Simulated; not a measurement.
## Quasiparticle gap of AlGaP2 (zincblende [001] superlattice) (P-4m2)

Wanted: the gap of AlGaP2 (zincblende [001] superlattice) (P-4m2) with a many-body correction, and the time that it takes.

Calculated with an electronic-structure code; LDA, then G0W0 on it, plane waves, PAW.

The structure was built from a prototype and need not be the compound's stable phase.

**1. Set-up**

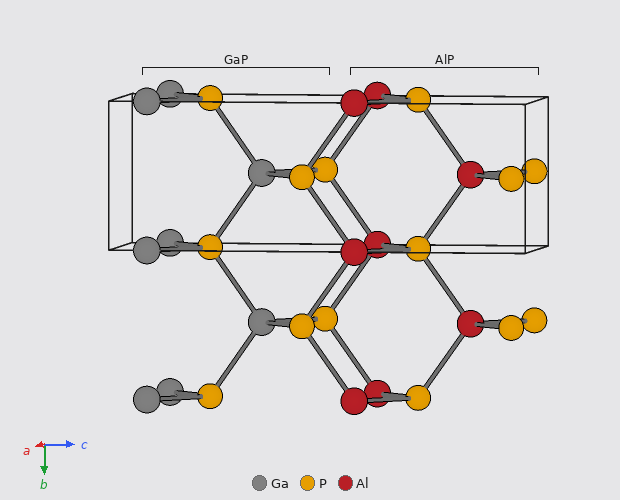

Start, viewed from the side, with the c axis across the page; gallium grey, phosphorus orange, aluminium red. 1×2×1 cells are drawn. Some periodic images of atoms are drawn too.

The structure was relaxed with LDA. The runs that relaxed it are not among those shown. The default PAW set here is soft_2. Its files were made with PBE.

**2. The LDA band structure**

Levels along a band path and on the mesh show where this functional puts the band edges.

This step: DFT, LDA, plane waves, PAW.

Input file input.yaml:

```yaml
crystal:
  lattice:
    - [3.830688335, 0.0, 0.0]
    - [0.0, 3.8306877183, 0.0]
    - [0.0, 0.0, 10.8117219548]
  atoms:
    - { symbol: Ga, position: [0.0, 0.0, 0.063424215] }
    - { symbol: P, position: [0.5, 0.0, 0.1874828193] }
    - { symbol: Ga, position: [0.5, 0.5, 0.3115414395] }
    - { symbol: P, position: [0.0, 0.5, 0.4360864885] }
    - { symbol: Al, position: [0.0, 0.0, 0.5615949064] }
    - { symbol: P, position: [0.5, 0.0, 0.6874827662] }
    - { symbol: Al, position: [0.5, 0.5, 0.813370676] }
    - { symbol: P, position: [0.0, 0.5, 0.9388790931] }
kpoints:
  mp_grid: { grid: [6, 6, 2] }
  band_path:
    path:
      - [[0.0, 0.0, 0.0], [0.0, 0.5, 0.0], [0.5, 0.5, 0.0], [0.0, 0.0, 0.0], [0.0, 0.0, 0.5], [0.0, 0.5, 0.5], [0.5, 0.5, 0.5], [0.0, 0.0, 0.5]]
      - [[0.0, 0.5, 0.0], [0.0, 0.5, 0.5]]
      - [[0.5, 0.5, 0.0], [0.5, 0.5, 0.5]]
    npoints: 10
hamiltonian:
  xc: lda
scf:
  occupations: { method: fermi_dirac, width: 0.02 }
  n_extra_bands: 6
output:
  eigenvalues: true
  write_density: true
  write_potential: true
  elf: true
  volumetric_format: npy
```

Started as:

```bash
$ dft run input.yaml --threads 3 --pin off --max-ram 92160MiB --backend cuda --events-out ev --progress --plain --runs-dir out --devices 1 --max-vram 13GiB  # rebuilt from the run's record
```

Numbers of over 12 decimals in the logs are rounded to 6 here.

The program printed:

```text
scf.n_extra_bands = 6 over 26 filled bands (N_el = 52.0): the run solves 32 bands
GPUs: using 1 of 1 available (devices: 1).
Engine: dft, x86_64-unknown-linux-gnu
Pseudopotentials: kind: paw
Pseudopotential: Ga, paw, valence charge 13, recommended cutoff 420 eV (normal), Ga.paw
Pseudopotential: P, paw, valence charge 5, recommended cutoff 420 eV (normal), P.paw
Pseudopotential: Al, paw, valence charge 3, recommended cutoff 420 eV (normal), Al.paw
Functional definition: SPW92
  exchange = slater_x
  correlation = pw_c
device memory: the entry about to start is reckoned to put 1.7 GiB on a device that reports 37.4 GiB free (of which the cap on the GPU budget leaves the run 13.0 GiB)
GPU FFT provider: cuFFT
GPU libraries: cuBLAS 13.8.2, cuFFT 12.4.0, cuSOLVER 12.3.4
Crystal: 8 atoms, lattice volume = 158.653 Å³
Basis set: ecut = 420 eV, 3061 PW (Γ)
Bands: 32, of which v1, the nominal top of the filled ones, is band 26 counted from 1 (25 counted from 0)
Symmetry: 8 space group operations
Space group: P-4m2 (ITA 115), of the structure as read, at distance tolerance 5.4e-5 Å
k-points: 20 of 72
Non-local potential: Ga, projectors of the file, l = 0: 2, l = 1: 2, l = 2: 3, l = 3: 1
Non-local potential: P, projectors of the file, l = 0: 2, l = 1: 2, l = 2: 2
Non-local potential: Al, projectors of the file, l = 0: 2, l = 1: 2, l = 2: 1
PAW form: soft (Blöchl's): semilocal exchange-correlation on the pseudo side does not see the compensation charge
PAW frozen core: Ga, regenerated for the run's functional, and the local potential with it (the file was generated under x = pbe(κ = 0.804, μ = 0.219515), c = pbe(β = 0.066725))
PAW frozen core: P, regenerated for the run's functional, and the local potential with it (the file was generated under x = pbe(κ = 0.804, μ = 0.219515), c = pbe(β = 0.066725))
PAW frozen core: Al, regenerated for the run's functional, and the local potential with it (the file was generated under x = pbe(κ = 0.804, μ = 0.219515), c = pbe(β = 0.066725))
PAW one-centre angular grid: Ga, 590 points (default); XC on 64 Gauss nodes
PAW one-centre angular grid: P, 110 points (default); XC on 64 Gauss nodes
PAW one-centre angular grid: Al, 110 points (default); XC on 64 Gauss nodes
Initial density: superposition of atomic densities (neutral atoms: chi_scale 0, normalization atom), corrected by the library's trained network
Initial wavefunctions: pseudopotential atomic-orbital guess
GPU buffer pool allocated for 54675 grid points (all kernels)
GPU transforms: local potential and band sums: pruned to the plane-wave sphere, on 25×25×75
Functional: x = slater, c = lda
SCF iter   1: F=—  HF=-11347.598381 eV  |F-HF|=—  |Δ(HF+E_count)|=         —  Δρ=5.68e-3  dr2=5.79e-2  ethr=1.77e-3  ⟨swp⟩=9.2  Hψ=3365  notcnv=0
preconditioner: auto → Resta (q_TF=auto, 2.265 Å⁻¹)  ε∞=4.2  [insulator: Δε(μ)=1.347 eV  Ē_g=11.951 eV  σ=0.020 eV  W_gap=1.00  n_scr=26 (ndim 8)  ℏωp=21.3 eV  f_vac=0.000  D(μ)=0.00/eV (n_scr^D=0)  ε∞_Penn≈4.2]
SCF iter   2: F=—  HF=-11347.586238 eV  |F-HF|=—  |Δ(HF+E_count)|=   1.21e-2  Δρ=2.82e-3  dr2=1.10e-2  ethr=1.11e-4  ⟨swp⟩=2.8  Hψ=1102  notcnv=0  defer=40
SCF iter   3: F=—  HF=-11347.583610 eV  |F-HF|=—  |Δ(HF+E_count)|=   2.63e-3  Δρ=5.97e-4  dr2=7.33e-4  ethr=2.12e-5  ⟨swp⟩=2.3  Hψ=941  notcnv=0  defer=40
SCF iter   4: F=—  HF=-11347.583543 eV  |F-HF|=—  |Δ(HF+E_count)|=   6.69e-5  Δρ=1.78e-4  dr2=5.55e-5  ethr=1.41e-6  ⟨swp⟩=2.0  Hψ=1115  notcnv=0  defer=40
SCF iter   5: F=—  HF=-11347.583577 eV  |F-HF|=—  |Δ(HF+E_count)|=   3.44e-5  Δρ=7.35e-5  dr2=9.35e-6  ethr=1.07e-7  ⟨swp⟩=2.0  Hψ=1168  notcnv=0  defer=40
SCF iter   6: F=—  HF=-11347.583572 eV  |F-HF|=—  |Δ(HF+E_count)|=   5.14e-6  Δρ=2.80e-5  dr2=1.19e-6  ethr=1.80e-8  ⟨swp⟩=2.0  Hψ=1123  notcnv=0  defer=40
SCF iter   7: F=-11347.583572 eV  HF=-11347.583572 eV  |F-HF|=1.19e-8  |Δ(HF+E_count)|=   3.76e-8  Δρ=6.28e-6  dr2=7.21e-8  ethr=1.92e-10  ⟨swp⟩=8.9  Hψ=2673  notcnv=0
SCF 1 converged in 7 iterations: F = -11347.583572 eV  dr2 = 7.21e-8
  greatest PAW one-centre occupation: 0.994 electrons in one spin orbital (limit 2), on the Ga atom at site 2 (counted from 0), in its partial waves of l = 2
device memory: the entry about to start is reckoned to put 1.8 GiB on a device that reports 37.4 GiB free (of which the cap on the GPU budget leaves the run 13.0 GiB)
NSCF: frozen V_eff on 93 k-points
SCF converged after 7 iterations
Free energy (F): -11347.583572 eV
Harris-Foulkes:  -11347.583572 eV  (|F-HF|=1.19e-8)
Internal energy: -11347.583572 eV  (E = F + TS)
E sigma→0 (E₀):  -11347.583572 eV
Fermi energy:    6.812923 eV
--- Per-component energies (eV) ---
  E_band       = -127.043877
  E_kinetic    = 564.415919
  E_local      = -5988.137608  (includes V_loc(G=0)·N_el)
  E_nonlocal   = 1017.853788
  E_hartree    = 2785.061937
  E_xc         = -463.045085
  E_vxc        = -421.893901  (∫ρ·V_xc dr)
  E_paw        = -6873.097022  (= ΣΔE_a)
  E_vpaw       = -869.411414  (= ΣTr[D̂ρ^β])
  E_aug_tail   = -0.000233  (compensation charges beyond the density's cutoff)
  E_ewald      = -2394.673065
  E_core_change = 4.037799  (= ΣΔE_core)
  E_smearing   = -0.000000  (= −TS)
  E_closure    = -0.000000  (closes the sum)
  Σ components = -11347.583572   (vs F -11347.583572, Δ=0.00e0)
--- Band table (eV; the first three rows and the last of 20) ---
  k-point 0: bands = [... 22 lower, 4.5674, 6.1168, 6.1192, 6.1192, 7.5125, 8.0010, 8.2502, 8.5601, ... 2 higher]
  k-point 1: bands = [... 22 lower, 5.3793, 5.3793, 5.6689, 5.6689, 7.6043, 7.9216, 8.5189, 8.5859, ... 2 higher]
  k-point 2: bands = [... 22 lower, 4.6924, 4.7345, 5.5241, 6.0337, 7.9480, 8.9409, 9.0405, 9.5730, ... 2 higher]
  k-point 19: bands = [... 22 lower, 3.1409, 3.1702, 3.2334, 3.2896, 8.3494, 8.6357, 8.7247, 9.0159, ... 2 higher]
```

The job ended after 7.8 s (1 × NVIDIA H100 80GB HBM3 (shared by 6 runs) with 3 threads of AMD EPYC 7R13 (Zen 3), shared host; peak memory 0.94 GiB).

The column dr2 measures how far the density is from self-consistency, as an energy; F and HF (Harris–Foulkes) agree once it is small.

This step gave:

```yaml
filled_bands: 26
gap: 1.374 eV
valence_top_at: Γ
conduction_bottom_at: M
least_direct_gap: 1.393 eV
```

Over mesh and path the gap is 1.374 eV, from k = Γ to k = (0.500, 0.500, 0.000). The least direct gap found is 1.393 eV, at k = Γ.

The electronic bands at the labelled points (eV, zero at the top of the highest nominally filled band):

```csv
point,band 23,band 24,band 25,band 26,band 27,band 28,band 29,band 30
Γ,-1.55,0.00,0.00,0.00,1.39,1.88,2.13,2.44
X,-0.98,-0.98,-0.97,-0.96,2.07,2.11,3.42,3.43
M,-2.48,-2.48,-2.47,-2.47,1.37,1.42,1.97,1.97
Γ,-1.55,0.00,0.00,0.00,1.39,1.88,2.13,2.44
Z,-0.74,-0.74,-0.45,-0.45,1.49,1.80,2.40,2.47
R,-1.07,-1.03,-1.02,-1.01,2.71,2.78,3.31,3.34
A,-2.98,-2.95,-2.89,-2.83,2.23,2.52,2.61,2.90
Z,-0.74,-0.74,-0.45,-0.45,1.49,1.80,2.40,2.47
jump to X,-0.98,-0.98,-0.97,-0.96,2.07,2.11,3.42,3.43
R,-1.07,-1.03,-1.02,-1.01,2.71,2.78,3.31,3.34
jump to M,-2.48,-2.48,-2.47,-2.47,1.37,1.42,1.97,1.97
A,-2.98,-2.95,-2.89,-2.83,2.23,2.52,2.61,2.90
```

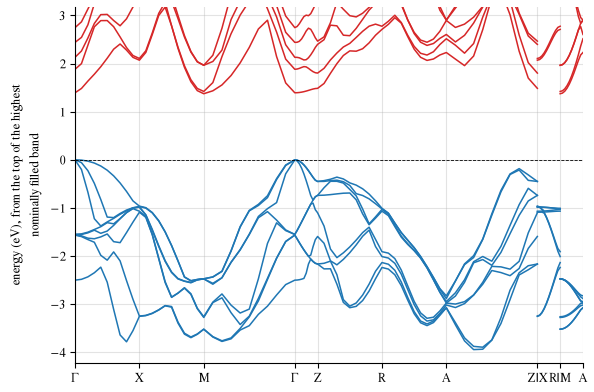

Electronic bands along the path; lines of filled and empty bands in two colours.

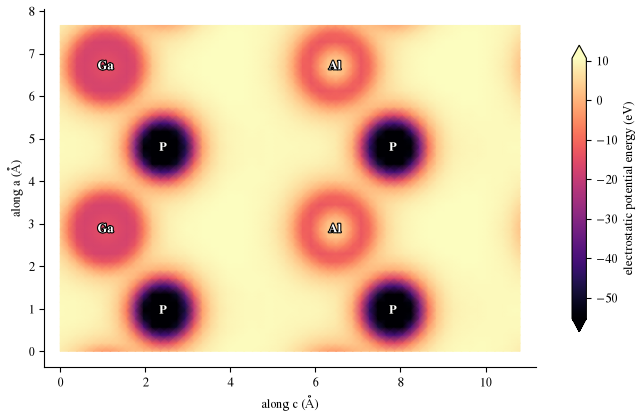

Electrostatic potential energy in the ca plane at fractional y = 0.000, with atoms of Ga and P and Al within 0.2 Å of it. With pseudopotentials it is smooth inside the atoms' cores, unlike the true potential. The map starts off the cell's origin, so that atoms lie inside it.

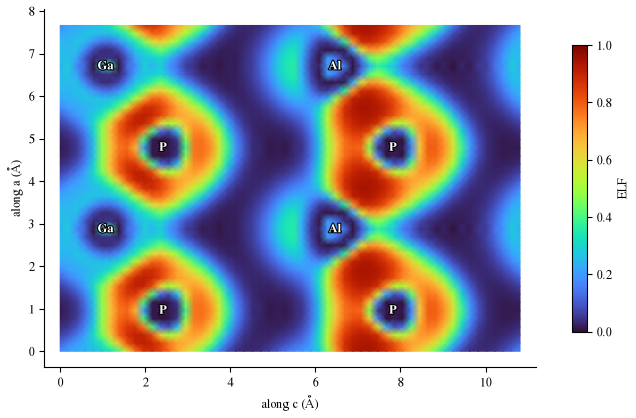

ELF in the ca plane at fractional y = 0.000, with atoms of Ga and P and Al within 0.2 Å of it. It is the smooth field of the valence electrons, not physical close to the nuclei. The map starts off the cell's origin, so that atoms lie inside it.

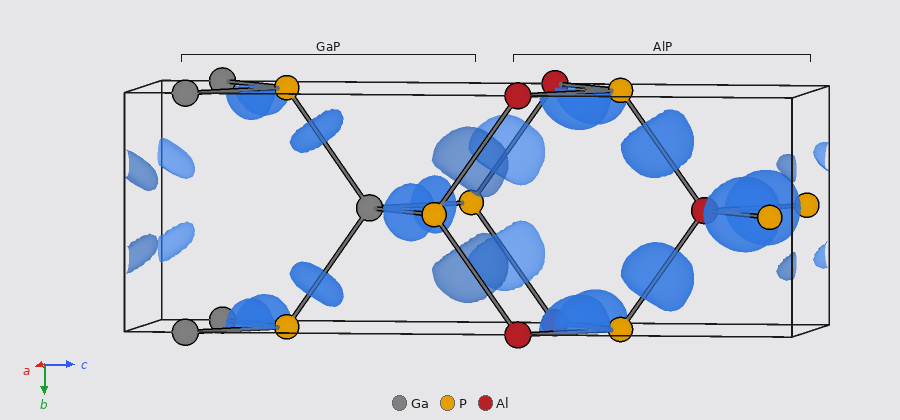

Surface of ELF = 0.85.

**3. The quasiparticle correction**

G0W0 replaces the xc potential by a self-energy built once from the orbitals of the start. Levels are corrected in the window of bands that the input names, at points of the mesh.

This step: G0W0 on LDA, plane waves, PAW.

input.yaml, the sections that differ from step 2:

```yaml
kpoints:
  mp_grid: { grid: [4, 4, 2] }
scf:
  occupations: { method: fixed }
gw:
  n_empty_bands: 473
  ecut_chi: 120.0
  qp_bands: [v2, c2]
  qp_kpoints: band_edges
  screening: { model: contour_deformation }
# crystal, hamiltonian: as in step 2
# output: removed
```

The program printed:

```text
GPUs: using 1 of 1 available (devices: 1).
[...]
GPU FFT provider: cuFFT
GPU libraries: cuBLAS 13.8.2, cuFFT 12.4.0, cuSOLVER 12.3.4
Crystal: 8 atoms, lattice volume = 158.653 Å³
Basis set: ecut = 420 eV, 3061 PW (Γ)
Bands: 34, of which v1, the nominal top of the filled ones, is band 26 counted from 1 (25 counted from 0)
Symmetry: 8 space group operations
[...]
k-points: 12 of 32
[...]
GPU buffer pool allocated for 54675 grid points (all kernels)
[...]
SCF iter   1: F=—  HF=-11347.438099 eV  |F-HF|=—  |Δ(HF+E_count)|=         —  Δρ=5.28e-3  dr2=4.80e-2  ethr=1.77e-3  ⟨swp⟩=6.1  Hψ=1669  notcnv=0  defer=63
[...]
SCF iter   7: F=-11347.425092 eV  HF=-11347.425092 eV  |F-HF|=9.67e-9  |Δ(HF+E_count)|=   7.52e-8  Δρ=5.63e-6  dr2=6.23e-8  ethr=1.92e-10  ⟨swp⟩=11.8  Hψ=2214  notcnv=0
SCF 1 converged in 7 iterations: F = -11347.425092 eV  dr2 = 6.23e-8
[...]
NSCF: frozen V_eff on 12 k-points
the band table was solved once the SCF had ended and its energy, with any forces and stress, was formed, with the checks that follow a solve (1735 applications of the Hamiltonian). They found nothing against the state; the energy, forces and stress were not computed again (output.eigenvalues in the input reference)
[...]
G₀W₀ screening: q 1/12
[... further progress lines ...]
SCF converged after 7 iterations
Free energy (F): -11347.425092 eV
[...]
Internal energy: -11347.425092 eV  (E = F + TS)
E sigma→0 (E₀):  -11347.425092 eV
Fermi energy:    6.134402 eV
[...]
--- Band table (eV; the first three rows and the last of 12) ---
  k-point 0: bands = [... 22 lower, 4.5791, 6.1280, 6.1344, 6.1344, 7.5133, 8.0054, 8.2549, 8.5619, ... 4 higher]
  k-point 1: bands = [... 22 lower, 5.3908, 5.3908, 5.6838, 5.6838, 7.6060, 7.9235, 8.5226, 8.5894, ... 4 higher]
  k-point 2: bands = [... 22 lower, 4.8235, 4.8398, 4.9378, 5.9174, 8.2333, 9.0199, 9.1470, 9.8506, ... 4 higher]
  k-point 11: bands = [... 22 lower, 3.1491, 3.1774, 3.2399, 3.2948, 8.3523, 8.6394, 8.7292, 9.0211, ... 4 higher]
--- G₀W₀: contour deformation, 7 samples at zero and on the imaginary axis and 1 off it, 32 q-points, 473 empty bands' worth ---
  eigenvalues of the whole cell's RPA ε∞ on this k-mesh (on a slab, of 1 + 4πα/V) = 9.9626, 11.9027, 11.9027; static W/v taken at q = 0 is 0.086641
  bands read: the sum over 499 bands ends inside a degenerate multiplet in 1 slot, whose members it reads at an even weight; the widest, k=11: bands 499 to 500 (counted from 1) at 1/2 each
  gw.qp_kpoints: band_edges: 9 of 12 stored k-points solved, in 1 pass; an edge of the gap read off the rows below is read off those points alone
    valence top: of the k-points left out ik 5 came nearest to being solved in a further pass, in band 26 (counted from 1, as in the quasiparticle table): it holds the edge there only if its correction is more favourable than any solved in that band by at least 1.004 eV; those differ by 0.108 eV
    conduction bottom: of the k-points left out ik 5 came nearest to being solved in a further pass, in band 27 (counted from 1, as in the quasiparticle table): it holds the edge there only if its correction is more favourable than any solved in that band by at least 1.343 eV; those differ by 0.253 eV
    ik  band        ε_KS         Σx   Σc(E_QP)       V_xc       Z   E_QP_lin       E_QP  E_QP is
     0    25      6.1344   -16.7455     1.3442   -14.9746  0.7632     5.7059     5.7077  root
     0    26      6.1344   -16.7455     1.3442   -14.9746  0.7632     5.7059     5.7077  root
     0    27      7.5133    -6.0205    -3.8699   -10.1603  0.7890     7.7841     7.7833  root
     0    28      8.0054    -7.2964    -4.0192   -11.7180  0.7841     8.4095     8.4078  root
     1    25      5.6838   -16.5803     1.4497   -14.7081  0.7614     5.2594     5.2614  root
     1    26      5.6838   -16.5803     1.4497   -14.7081  0.7614     5.2594     5.2614  root
     1    27      7.6060    -6.3093    -3.9051   -10.5382  0.7861     7.9310     7.9299  root
     1    28      7.9235    -6.9200    -3.9104   -11.1555  0.7882     8.2496     8.2485  root
     2    25      4.9378   -15.8533     1.5061   -13.9323  0.7584     4.5207     4.5228  root
     2    26      5.9174   -16.7192     1.4282   -14.8582  0.7617     5.4827     5.4847  root
     2    27      8.2333    -6.6154    -4.0524   -11.0191  0.7845     8.5859     8.5845  root
     2    28      9.0199    -8.8424    -4.2326   -13.5712  0.7743     9.5192     9.5161  root
     3    25      5.5980   -16.3549     1.3644   -14.5715  0.7621     5.1771     5.1790  root
     3    26      5.6546   -16.7321     1.4975   -14.8070  0.7610     5.2250     5.2271  root
     3    27      8.3883    -7.9516    -4.1413   -12.5673  0.7807     8.8652     8.8626  root
     3    28      8.5431    -7.6993    -4.1294   -12.2545  0.7818     8.9710     8.9688  root
     4    25      5.1581   -16.2597     1.5555   -14.2539  0.7582     4.7053     4.7078  root
     4    26      5.1670   -16.2834     1.5516   -14.2843  0.7583     4.7171     4.7195  root
     4    27      8.1968    -8.7508    -4.0672   -13.3263  0.7811     8.7080     8.7052  root
     4    28      8.2319    -8.7211    -4.0607   -13.2896  0.7811     8.7424     8.7397  root
     6    25      5.0686   -16.1796     1.5831   -14.1452  0.7575     4.6148     4.6173  root
     6    26      5.0783   -16.2093     1.5849   -14.1749  0.7576     4.6263     4.6288  root
     6    27      8.4599    -7.0418    -3.9876   -11.4263  0.7842     8.8584     8.8567  root
     6    28      9.4225    -7.0021    -4.3170   -11.7492  0.7754     9.8552     9.8527  root
     9    25      4.3006   -16.0141     1.8950   -13.6353  0.7497     3.8133     3.8169  root
     9    26      4.3031   -15.9633     1.9065   -13.5673  0.7491     3.8099     3.8135  root
     9    27      8.4242    -6.6733    -4.0178   -11.0511  0.7838     8.7856     8.7842  root
     9    28      8.4819    -6.9514    -4.0179   -11.3350  0.7835     8.8492     8.8477  root
    10    25      3.6549   -15.8704     2.1470   -13.2129  0.7417     3.1395     3.1444  root
    10    26      3.6549   -15.8704     2.1470   -13.2129  0.7417     3.1395     3.1444  root
    10    27      7.4951    -6.0834    -3.7594   -10.0977  0.7908     7.7507     7.7500  root
    10    28      7.5430    -6.2133    -3.7627   -10.2296  0.7912     7.7972     7.7966  root
    11    25      3.2399   -15.2510     2.1877   -12.5819  0.7367     2.7539     2.7587  root
    11    26      3.2948   -15.1486     2.2147   -12.4032  0.7360     2.7584     2.7642  root
    11    27      8.3523    -6.0596    -3.9570   -10.2911  0.7821     8.6276     8.6267  root
    11    28      8.6394    -6.2537    -4.0276   -10.5601  0.7809     8.9191     8.9181  root
```

It took 28 s on 1 × NVIDIA H100 80GB HBM3 (shared by 6 runs) with 3 threads; peak memory 1.9 GiB; 44 s of CPU time.

This step gave:

```yaml
bands_summed: 499
rpa_eps_infinity_on_this_mesh_eigenvalues: 9.963, 11.90, 11.90
plane_waves_in_the_screening_matrix: 479
q_points_in_the_mesh: 32
g0w0_gap_over_the_corrected_points: 2.042 eV
k_of_the_valence_top: 0, 0, 0
k_of_the_conduction_bottom: -0.5, -0.5, 0
starting_gap_on_the_mesh: 1.361 eV
z_at_the_valence_top: 0.7632
z_at_the_conduction_bottom: 0.7908
least_direct_g0w0_gap_over_the_corrected_points: 2.076 eV
```

Over 9 of 12 irreducible mesh points the G0W0 gap is 2.042 eV, from k = Γ to k = (-0.500, -0.500, 0.000). The LDA gap of this run on the mesh is 1.361 eV. The two states that bound the G0W0 gap lie that far apart at the start, so the correction of the gap is 2.042 − 1.361 = +0.681 eV. The start of this run differs from the step before in mesh (6×6×2 and 4×4×2).

Labels follow the order of the start: v1 is the top filled band, c1 the lowest empty one; levels that stay degenerate share a row, the window can cut a multiplet, doubted levels are not marked in this list, bands outside the window were not corrected, and the list may be a part of the corrected levels. Levels before and after the correction, in eV, zero at the valence-band top of each column:

```csv
,conduction bottom,valence top
Kohn-Sham,1.36,0.00
G0W0,2.04,0.00
```

```csv
,level,occupation,energy (eV)
Kohn-Sham,Γ v2-v1,2,0.000
Kohn-Sham,Γ c1,0,1.379
Kohn-Sham,Γ c2,0,1.871
Kohn-Sham,(-0.5 -0.5 0) v2-v1,2,-2.480
Kohn-Sham,(-0.5 -0.5 0) c1,0,1.361
Kohn-Sham,(-0.5 -0.5 0) c2,0,1.409
G0W0,Γ v2-v1,2,0.000
G0W0,Γ c1,0,2.076
G0W0,Γ c2,0,2.700
G0W0,(-0.5 -0.5 0) v2-v1,2,-2.563
G0W0,(-0.5 -0.5 0) c1,0,2.042
G0W0,(-0.5 -0.5 0) c2,0,2.089
```

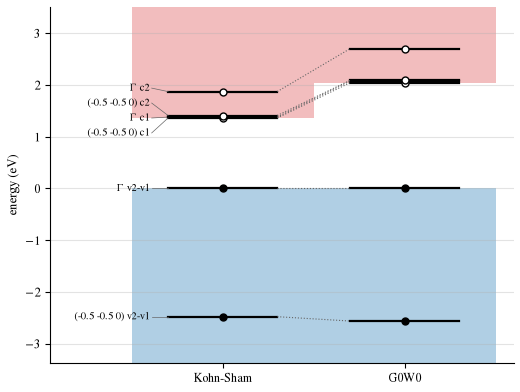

Levels before and after the correction. Shaded: valence and conduction bands. Filled marks are occupied levels, open marks empty ones.

The parts of the quasiparticle energy for the two states that bound the G0W0 gap, in eV on the run's own scale (QP = start + Σx + Σc − Vxc, with Σc at the quasiparticle energy):

```csv
edge,k,band,start,Σx,Σc,Vxc,Z,QP
valence top,Γ,25,6.134,−16.745,1.344,−14.975,0.763,5.708
conduction bottom,"(-0.500, -0.500, 0.000)",27,7.495,−6.083,−3.759,−10.098,0.791,7.750
```

(Continued in part 2 of 2.)

[Paths, hosts, dates, memory and timing lines, banners, echoed tables and standing remarks are left out of the program output.]

[Logs are printed without paths, hosts, clocks, repeated set-up lines and the standing remarks that a program may print on its own settings, such as how far it seeks lower states.]

[Runs of the session that timed out or met a known fault of the program may be left out.]

[Cells called generated may have been cut or substituted from an entry of the Crystallography Open Database or the Materials Project.]

[Hosts, paths, dates, database ids (printed as entryN), source tags and the programs' standing remarks are cut or masked in the printed files.]

[Where an RPA ε∞ is given, it is that of the G0W0 mesh and is not shown converged in it. Names of k-points follow the symmetry that the program found, which can be lower than the space group named. Band edges on a path are those of the sampled points; other points can move an edge, and change direct to indirect where valleys lie close.]

[Hybrid gaps are those of their k-mesh and are not shown converged in it.]
